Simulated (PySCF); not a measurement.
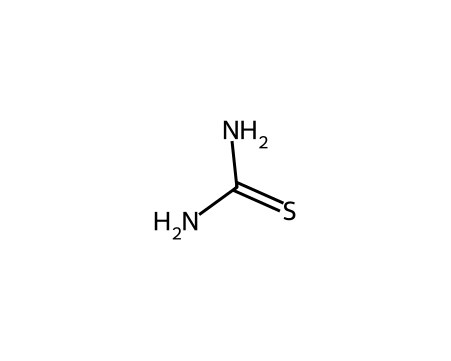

2D structure.

Give its SMILES.

NC(N)=S

Give the formula, hydrogens included.

CH4N2S.

An optimisation with PBE0-D3(BJ)/def2-TZVP gave a structure of which point group?

C2.

The parts below concern this one geometry. Atoms keep their numbers from picture to picture. The computed structure is the end point of a PBE0-D3(BJ)/def2-TZVP optimisation. No frequency run is at hand to confirm it as a minimum.

## Geometry

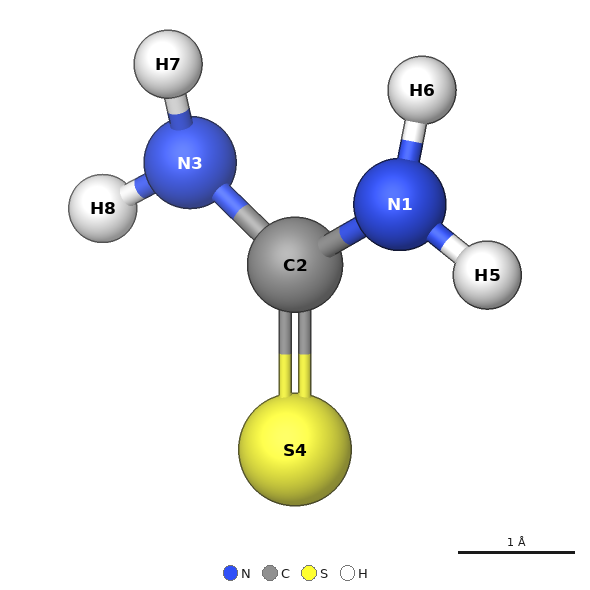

Numbered structure. No frequency run is at hand to confirm it as a minimum.

What are the angles N1–C2–N3, N1–C2–S4, C2–N1–H6, C2–N1–H5, H5–N1–H6?

```
   angle  degrees
N1–C2–N3    114.9
N1–C2–S4    122.6
C2–N1–H6    120.2
C2–N1–H5    115.5
H5–N1–H6    117.1
```

## Dipole moment

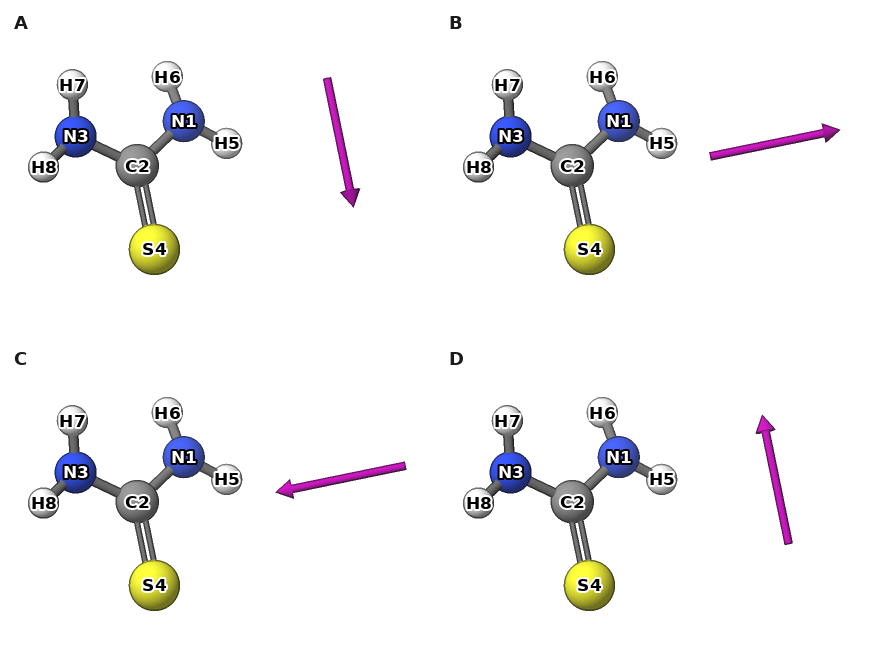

The same molecule four times, each with an arrow. No frequency run is at hand to confirm it as a minimum. Properties computed with KT3/pcSseg-2, gas phase (PySCF 2.14.0).

Which arrow points along the dipole moment, from the negative to the positive end?

D. The dipole moment is 4.84 D; it points from the side of S4 to the side of H6, H7 (the outermost atoms at the two ends).

## Charges

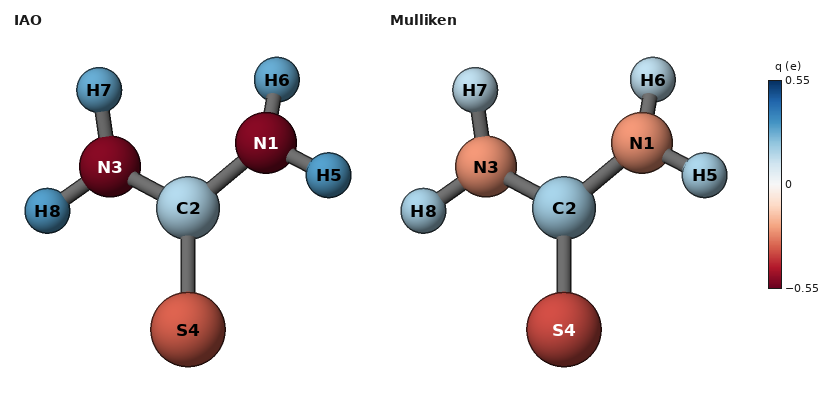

Atomic charges of one calculation by 2 schemes, on one colour scale. No frequency run is at hand to confirm it as a minimum. Computed with PBE0/pcSseg-2 (PySCF 2.14.0).

Which scheme gives the most polar picture (largest mean size of the charges)?

The IAO charges are the largest in size here.

On which atom do the schemes disagree most?

On N1 (from −0.51 to −0.25 e); N3 (from −0.51 to −0.25 e).

List the charges (e), one line for each set of equivalent atoms.

| atom | IAO | Mulliken |
| --- | --- | --- |
| N1, N3 | −0.51 | −0.25 |
| C2 | 0.17 | 0.19 |
| S4 | −0.33 | −0.36 |
| H5, H8 | 0.31 | 0.18 |
| H6, H7 | 0.28 | 0.15 |

## Bond orders

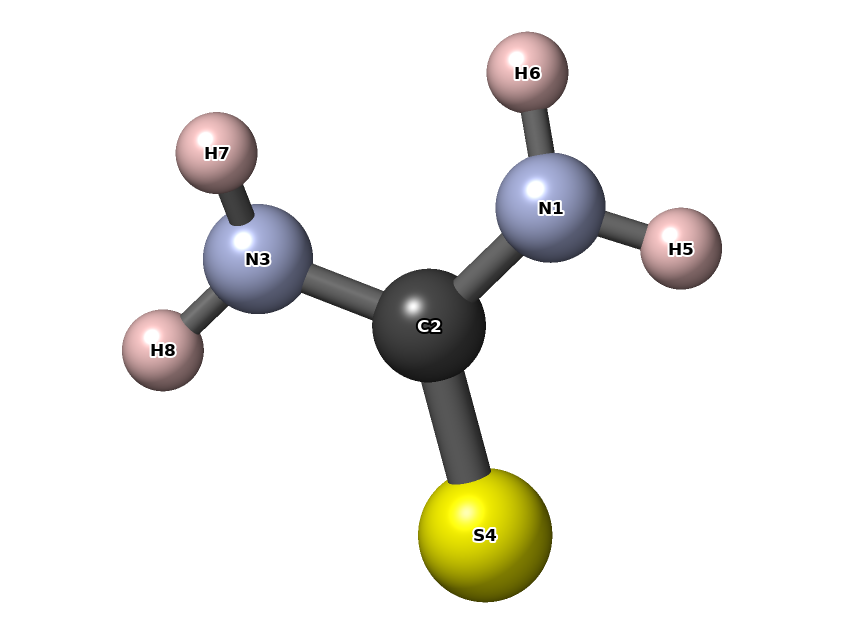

The thickness of each stick grows with its Mayer bond order. No frequency run is at hand to confirm it as a minimum. Level of theory: PBE0/pcSseg-2 (PySCF 2.14.0).

List the Mayer bond orders of N1–C2, C2–S4, N1–H6, N1–H5 (one bond of each equivalent set).

```
 bond  Mayer order  length (Å)
N1–C2         1.20       1.355
C2–S4         1.85       1.656
N1–H6         0.97       1.007
N1–H5         0.98       1.005
```

Mulliken values depend strongly on the basis set and can even reverse the polarity of a bond.

Wall times with 8 atoms in the input: PBE0/pcSseg-2 NMR shielding, 12 s; KT3/pcSseg-2 NMR shielding, 13 s; PBE0-D3(BJ)/def2-TZVP geometry optimisation, 62 s. They ran on one thread of Intel Xeon 6975P-C. This isn't a like-for-like benchmark. The hosts were shared, so the times are rough.
